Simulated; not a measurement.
# C2HF2 (charge +1): what the fields show

The calculation's input:

```
crystal:
  periodic: [false, false, false]
  atoms:
    - symbol: C
      position_ang: [-0.539542, -0.017396, -0.006410]
    - symbol: C
      position_ang: [-0.227950, 0.331016, -1.214708]
    - symbol: F
      position_ang: [0.361326, -0.372622, -2.120858]
    - symbol: F
      position_ang: [-0.902599, -0.173114, 1.138610]
    - symbol: H
      position_ang: [-0.531695, 1.372576, -1.427855]
basis:
  gaussian:
    orbitals: def2-TZVPD
total_charge: 1
hamiltonian:
  xc: {name: PBE0}
output:
  forces: true
  orbitals: {seedname: orbitals}
```

Command:

```sh
dft run input.yaml --threads 2 --pin off --max-ram 4350MiB --events-out events.jsonl --progress --plain --runs-dir runs
```

Geometry: r2SCAN-D4/def2-TZVP.

Level of theory: isolated molecule in a Gaussian basis; Kohn-Sham density functional theory, functional PBE0.

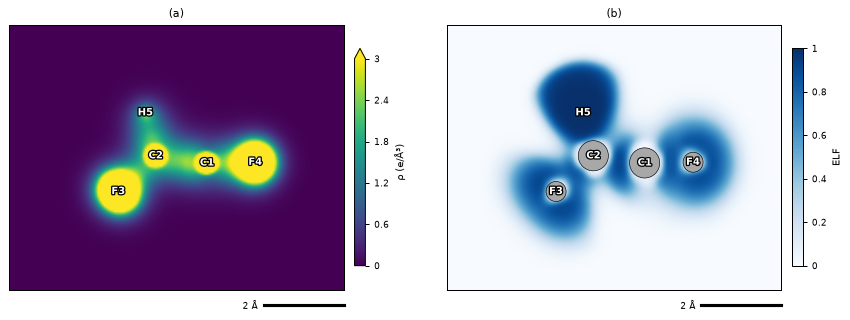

Figure 1. (a) electron density; (b) electron localisation function on the molecular plane. Grey discs cover the atomic cores in the ELF map.

What do the fields say about this system?

- The plane passes through C, F and H nuclei.
- C–F (1.21 Å): the density is about 3.3 e/Å³ at the midpoint; the ELF peaks at about 0.85 between the atoms: a polar covalent bond.
- C–C (1.30 Å): ρ is about 2.4 e/Å³ halfway; the ELF peaks at about 0.90 between the atoms: a multiple bond.
- C–H (1.11 Å): the density is about 2.1 e/Å³ at the midpoint; the ELF climbs to about 1 towards the hydrogen, as it does in any bond to H; a covalent bond by its length.
- C–F (1.29 Å): the density is about 2.6 e/Å³ at the midpoint; the ELF peaks at about 0.85 between the atoms; a shared but strongly polarised pair.
- The ELF also peaks beside F3 and F4, away from the bonds: lone-pair regions.

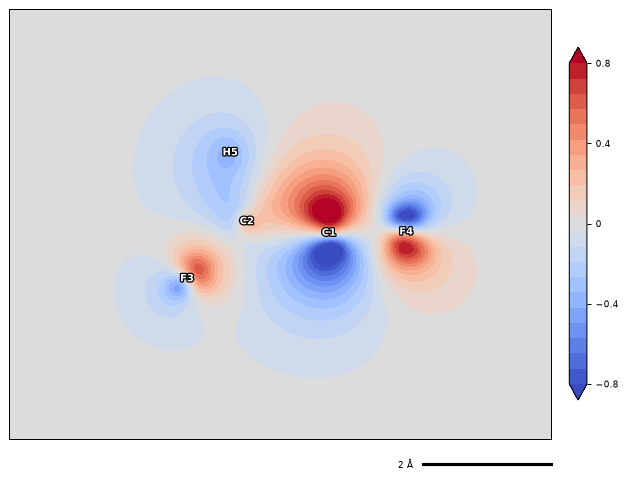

Figure 2. The LUMO on the molecular plane (values in Å⁻³ᐟ²; the overall sign is arbitrary).

Describe this orbital and give its energy.

Its weight (Hirshfeld) is mainly on C1 (about 55 %), F4 (about 15 %), C2 (about 15 %) and H5 (about 5 %); it is symmetric in the molecular plane (an in-plane orbital: σ, lone-pair or in-plane π type). Its energy is −11.39 eV.

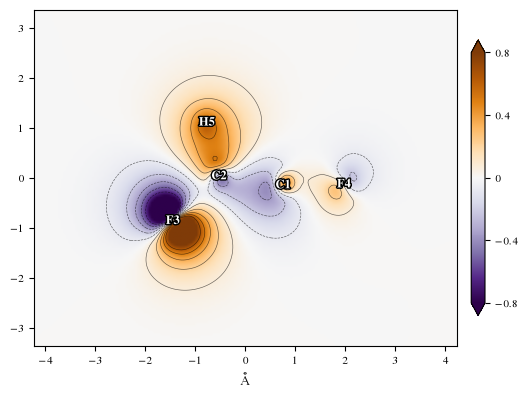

Figure 3. The HOMO−1 on the molecular plane (values in Å⁻³ᐟ²; the overall sign is arbitrary).

Describe this orbital and give its energy.

It lies mainly on F3 (about 65 %), C2 (about 15 %), H5 (about 10 %) and C1 (about 5 %); it is symmetric in the molecular plane (an in-plane orbital: σ, lone-pair or in-plane π type). Its energy is −18.78 eV.

The run behind this (5 atoms in its input) took 3.6 s on 2 threads of Arm Neoverse N1. The host was shared, so the time is rough. The program was a development build.
